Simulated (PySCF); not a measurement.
# B$_{3}$SiN$_{4}$H$_{9}$O: geometry relaxation

B$_{3}$SiN$_{4}$H$_{9}$O, computed with PBE0-D3(BJ)/def2-SVP geometry optimisation, gas phase (PySCF 2.14.0).

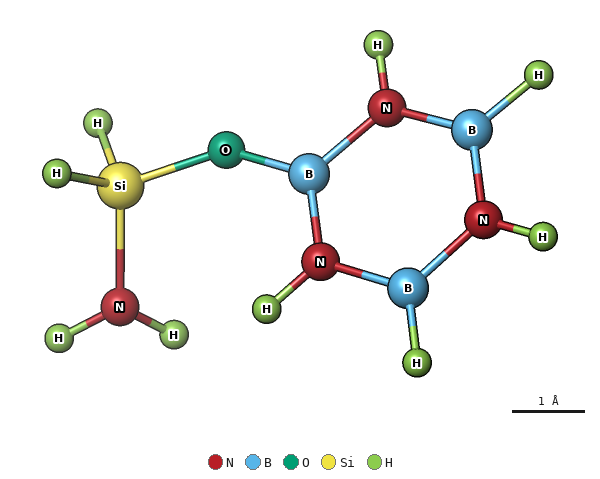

Figure 1. The input geometry (ball-and-stick view, seen at a tilt). Bond lengths as drawn: B–H 1.18 to 1.22 Å, B–N 1.38 to 1.44 Å, B–O 1.37 Å, H–N 0.98 to 1.03 Å, H–Si 1.47 Å, N–Si 1.72 Å and O–Si 1.61 Å.

Input
```
{"job": {"xc": "PBE0", "basis": "def2-SVP", "d3": "d3bj", "grid": 2, "kind": "geom", "shake": 0.01}, "charge": 0, "multiplicity": 1}
N     -0.529563     0.768562     0.311241
B     -1.883322     1.256822     0.181392
N     -2.859458     0.341144    -0.321724
B     -2.496098    -0.989827    -0.678787
N     -1.186361    -1.407994    -0.541164
B     -0.166357    -0.529823    -0.043057
O      1.122976    -0.977274     0.065992
Si     2.613299    -0.573124     0.528453
N      2.915921     1.085714     0.179473
H      0.168350     1.402242     0.669967
H     -2.179080     2.357569     0.483583
H     -3.787321     0.656704    -0.402746
H     -3.378698    -1.716603    -1.090657
H     -0.935681    -2.339141    -0.771515
H      3.400806    -1.581598    -0.185329
H      2.729346    -0.650062     1.996642
H      2.616491     1.438294    -0.739254
H      3.815978     1.464036     0.383405
```

The first line tells a small driver script what to run in PySCF; the rest is the geometry in Å.

Run on 1 CPU thread, shared host.

Launch command:
```bash
OMP_NUM_THREADS=1 python <driver script> task.json out
```

What the program printed
```
step   0  E = -663.14911307  max force = 0.038711
step   1  E = -663.15892346  max force = 0.005351
step   2  E = -663.15992614  max force = 0.005220
step   3  E = -663.16020415  max force = 0.005243
step   4  E = -663.16067477  max force = 0.003770
step   5  E = -663.16096815  max force = 0.001611
step   6  E = -663.16120512  max force = 0.004258
step   7  E = -663.16138757  max force = 0.004820
step   8  E = -663.16148980  max force = 0.002914
step   9  E = -663.16154514  max force = 0.001550
step  10  E = -663.16157600  max force = 0.000649
step  11  E = -663.16159588  max force = 0.000526
step  12  E = -663.16161241  max force = 0.000736
step  13  E = -663.16163013  max force = 0.000801
step  14  E = -663.16164316  max force = 0.000516
step  15  E = -663.16164924  max force = 0.000291
optimisation converged
```

Trajectory as extended XYZ (Å, eV, eV/Å), 6 of the 16 frames kept, from step=0 to step=15
```
18
Properties=species:S:1:pos:R:3:forces:R:3 step=0 energy=-18045.20650
N    -0.5296    0.7686    0.3112   -1.2569   1.5576   0.1997
B    -1.8833    1.2568    0.1814    0.4937  -1.0408  -0.1737
N    -2.8595    0.3411   -0.3217    1.8054   0.1699   0.3945
B    -2.4961   -0.9898   -0.6788   -1.9906   0.0415  -0.3506
N    -1.1864   -1.4080   -0.5412    1.0722   0.5720   0.4112
B    -0.1664   -0.5298   -0.0431    0.5059  -1.0461  -0.1923
O     1.1230   -0.9773    0.0660   -1.3393  -0.4674  -0.5013
Si    2.6133   -0.5731    0.5284    0.5885   0.3160   0.4519
N     2.9159    1.0857    0.1795   -0.9426   0.2376  -1.0381
H     0.1683    1.4022    0.6700    0.2361   0.0803   0.0401
H    -2.1791    2.3576    0.4836   -0.1193   0.7278   0.2039
H    -3.7873    0.6567   -0.4027   -1.3346   0.2854  -0.1919
H    -3.3787   -1.7166   -1.0907    0.1613  -0.1242  -0.0160
H    -0.9357   -2.3391   -0.7715    0.2830  -0.9123  -0.2552
H     3.4008   -1.5816   -0.1853    0.6347  -0.2808  -0.0919
H     2.7294   -0.6501    1.9966    0.2655  -0.2641   0.3467
H     2.6165    1.4383   -0.7392    0.1831  -0.2395   0.4099
H     3.8160    1.4640    0.3834    0.7538   0.3873   0.3528
18
Properties=species:S:1:pos:R:3:forces:R:3 step=3 energy=-18045.50831
N    -0.3965    0.7485    0.1679   -0.2616   0.0512  -0.0638
B    -1.7093    1.2997    0.1037    0.1063  -0.1379  -0.0039
N    -2.7828    0.4280   -0.2636   -0.0741   0.0279  -0.0090
B    -2.5962   -0.9551   -0.5718    0.1473   0.1399   0.0693
N    -1.2619   -1.4454   -0.4926    0.1027  -0.1651  -0.0263
B    -0.1401   -0.6311   -0.1249   -0.1283   0.2070   0.0697
O     1.1255   -1.1653   -0.0628   -0.0706  -0.2483  -0.1287
Si    2.5983   -0.6357    0.4682    0.0402   0.0932   0.1706
N     2.6709    1.0873    0.2506   -0.0435   0.0019  -0.2696
H     0.3966    1.3333    0.4134    0.0041  -0.0146   0.0451
H    -1.9092    2.4654    0.3520   -0.0256   0.0542   0.0050
H    -3.7176    0.8085   -0.3074   -0.0397   0.0344  -0.0019
H    -3.5270   -1.6708   -0.8815    0.0949   0.0538   0.0233
H    -1.0817   -2.4190   -0.6964    0.0147  -0.0691  -0.0147
H     3.6055   -1.4399   -0.2804    0.0099   0.0039  -0.0422
H     2.7703   -0.8589    1.9316    0.0409  -0.0351   0.0212
H     2.5530    1.4397   -0.6979    0.0866  -0.0075   0.0684
H     3.3935    1.6185    0.7241   -0.0041   0.0102   0.0876
18
Properties=species:S:1:pos:R:3:forces:R:3 step=6 energy=-18045.53555
N    -0.4055    0.7515    0.1351    0.1225  -0.0691   0.0170
B    -1.7182    1.2926    0.1040   -0.0796   0.1741  -0.0075
N    -2.8004    0.4231   -0.2332    0.1038  -0.0302   0.0157
B    -2.5879   -0.9555   -0.5370   -0.0574  -0.0697  -0.0275
N    -1.2557   -1.4527   -0.4949   -0.0767   0.0015   0.0016
B    -0.1386   -0.6263   -0.1550    0.0776  -0.1334  -0.0436
O     1.1253   -1.1889   -0.1333   -0.0416   0.2190   0.0706
Si    2.5796   -0.6302    0.4468   -0.0067  -0.0367  -0.0312
N     2.6896    1.0879    0.2161    0.0112  -0.0199   0.0232
H     0.3934    1.3417    0.3502   -0.0204  -0.0003   0.0018
H    -1.9175    2.4635    0.3465    0.0105  -0.0172   0.0087
H    -3.7406    0.7944   -0.2621    0.0369  -0.0160   0.0060
H    -3.5124   -1.6797   -0.8222   -0.0460  -0.0346  -0.0163
H    -1.0796   -2.4276   -0.7024   -0.0020   0.0228   0.0088
H     3.6132   -1.4246   -0.2792   -0.0229  -0.0016   0.0136
H     2.7024   -0.8421    1.9187    0.0106   0.0021  -0.0179
H     2.7810    1.4560   -0.7252    0.0272   0.0153  -0.0322
H     3.2630    1.6247    0.8596   -0.0468  -0.0060   0.0092
18
Properties=species:S:1:pos:R:3:forces:R:3 step=9 energy=-18045.54480
N    -0.4065    0.7558    0.0743   -0.0148   0.0632  -0.0122
B    -1.7222    1.2966    0.0704    0.0370  -0.0292   0.0038
N    -2.8049    0.4084   -0.2140    0.0130  -0.0265  -0.0045
B    -2.6027   -0.9771   -0.5010   -0.0163   0.0220  -0.0011
N    -1.2664   -1.4638   -0.4880    0.0705  -0.0277   0.0069
B    -0.1406   -0.6258   -0.1960   -0.0797   0.0260  -0.0144
O     1.1305   -1.1578   -0.1883    0.0086  -0.0314   0.0188
Si    2.5804   -0.6226    0.4195   -0.0268  -0.0050   0.0049
N     2.7245    1.0972    0.2420    0.0262  -0.0151  -0.0125
H     0.3968    1.3535    0.2448    0.0029   0.0003   0.0252
H    -1.9201    2.4686    0.2996   -0.0023   0.0178  -0.0019
H    -3.7472    0.7737   -0.2185   -0.0036   0.0014  -0.0015
H    -3.5367   -1.7083   -0.7465    0.0153   0.0036   0.0046
H    -1.0872   -2.4409   -0.6787   -0.0143  -0.0194  -0.0059
H     3.6143   -1.4064   -0.3117    0.0039   0.0085  -0.0215
H     2.6732   -0.8752    1.8862   -0.0034   0.0040  -0.0003
H     2.9555    1.5067   -0.6575   -0.0020  -0.0058   0.0082
H     3.1504    1.6252    0.9959   -0.0143   0.0132   0.0033
18
Properties=species:S:1:pos:R:3:forces:R:3 step=12 energy=-18045.54663
N    -0.4054    0.7607    0.0608    0.0074  -0.0299   0.0035
B    -1.7198    1.3003    0.0459   -0.0170   0.0100  -0.0017
N    -2.8011    0.4066   -0.2293   -0.0017   0.0123   0.0008
B    -2.6004   -0.9829   -0.4924    0.0058  -0.0115  -0.0003
N    -1.2646   -1.4724   -0.4695   -0.0314   0.0062  -0.0045
B    -0.1434   -0.6265   -0.1916    0.0378   0.0171  -0.0114
O     1.1279   -1.1596   -0.1820   -0.0284  -0.0175   0.0259
Si    2.5827   -0.6249    0.4115    0.0212   0.0276  -0.0115
N     2.7283    1.0963    0.2629    0.0072  -0.0011   0.0060
H     0.3987    1.3555    0.2371   -0.0013   0.0005  -0.0088
H    -1.9201    2.4765    0.2560    0.0006  -0.0070   0.0011
H    -3.7433    0.7722   -0.2429    0.0018  -0.0007  -0.0001
H    -3.5336   -1.7176   -0.7258   -0.0057  -0.0027  -0.0020
H    -1.0880   -2.4529   -0.6466    0.0057   0.0079   0.0012
H     3.6098   -1.3772   -0.3615    0.0003   0.0002   0.0064
H     2.6921   -0.9049    1.8717    0.0040  -0.0094  -0.0022
H     2.9863    1.5265   -0.6185   -0.0021   0.0008  -0.0032
H     3.0851    1.6319    1.0463   -0.0042  -0.0028   0.0010
18
Properties=species:S:1:pos:R:3:forces:R:3 step=15 energy=-18045.54763
N    -0.4093    0.7611    0.0434    0.0052  -0.0014   0.0115
B    -1.7228    1.3021   -0.0003   -0.0036  -0.0009  -0.0032
N    -2.8022    0.4041   -0.2675   -0.0009   0.0029   0.0013
B    -2.6004   -0.9924   -0.4912    0.0075  -0.0036   0.0014
N    -1.2659   -1.4823   -0.4371   -0.0059   0.0000  -0.0078
B    -0.1444   -0.6321   -0.1688    0.0013   0.0000  -0.0071
O     1.1241   -1.1665   -0.1296    0.0001   0.0011   0.0123
Si    2.5986   -0.6222    0.4079   -0.0008  -0.0057  -0.0039
N     2.7302    1.1012    0.3087   -0.0150   0.0056  -0.0070
H     0.3924    1.3588    0.2190   -0.0005   0.0029  -0.0039
H    -1.9236    2.4829    0.1805    0.0016  -0.0003   0.0000
H    -3.7434    0.7709   -0.3023   -0.0004  -0.0010   0.0005
H    -3.5317   -1.7321   -0.7177   -0.0009   0.0015  -0.0004
H    -1.0884   -2.4668   -0.5881    0.0025  -0.0012   0.0020
H     3.6018   -1.3236   -0.4397   -0.0010  -0.0003  -0.0010
H     2.7729   -0.9601    1.8489    0.0006   0.0020   0.0004
H     2.9872    1.5681   -0.5535    0.0059   0.0020   0.0023
H     3.0164    1.6366    1.1197    0.0041  -0.0036   0.0028
```

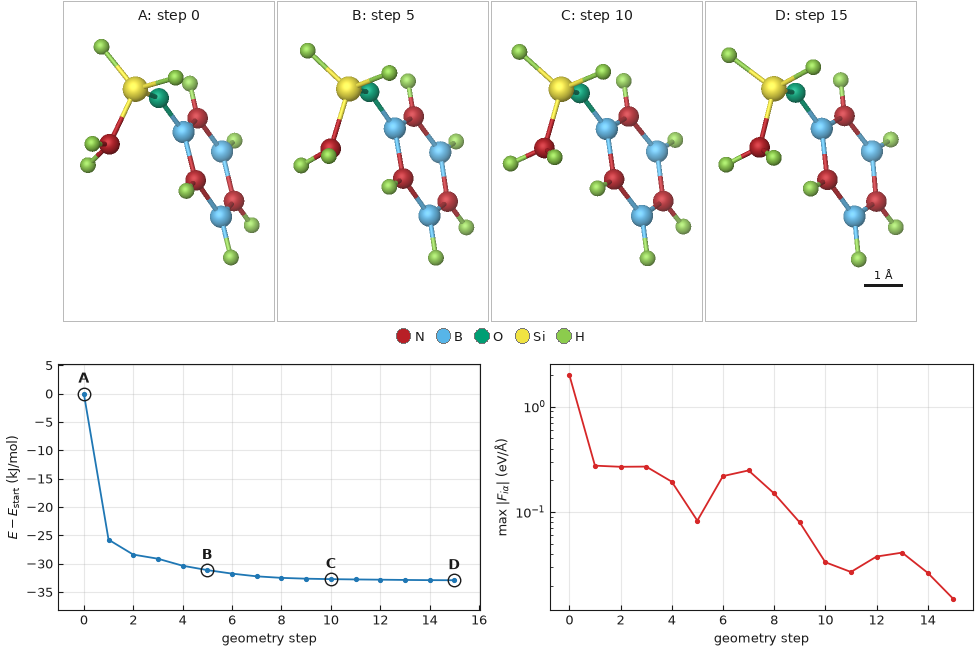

Figure 2. Frames of the relaxation (ball-and-stick view, seen at a tilt) above the curves, on which the letters mark them (steps are counted from 0).

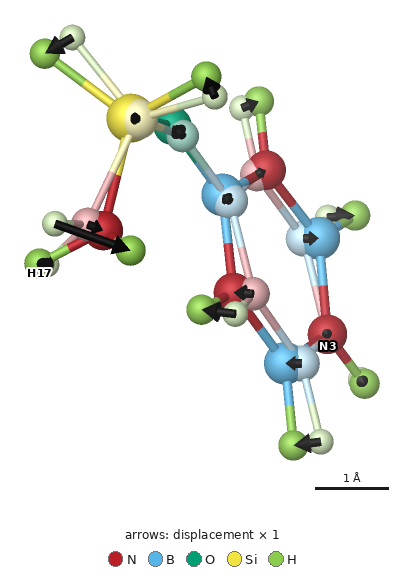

Figure 3. Start (faint) and end (solid) with the displacements as black arrows, at true length (ball-and-stick view, seen at a tilt). The two geometries are laid on each other by the best rigid fit. The atom that moves furthest after the best rigid fit is H18 (1.11 Å). Largest moves by element: H 1.11 Å, N 0.29 Å, O 0.28 Å, B 0.23 Å, Si 0.14 Å. Among the contacts that change: O7–Si8 1.612 → 1.661 Å, B4–N5 1.382 → 1.423 Å, N1–B6 1.394 → 1.434 Å, B2–H11 1.179 → 1.211 Å. Among the angles that change: B6–O7–Si8 144.3° → 134.4°, N9–Si8–H15 118.0° → 112.7°, O7–Si8–H15 100.6° → 105.0°. Over 15 geometry steps the energy falls by 32.9 kJ/mol. The largest force component goes from 2 to 0.015 eV/Å. (Atoms are counted from 1 in the order of the input.)

Results in brief

- outcome: converged
- total energy: −663.161649 hartree
- dipole moment: 2.46 D
- point group: C1
- wall time: 9.3 min
- peak memory: 0.85 GiB

Hardware: one thread of Arm Neoverse V1. The machine was shared with other jobs.
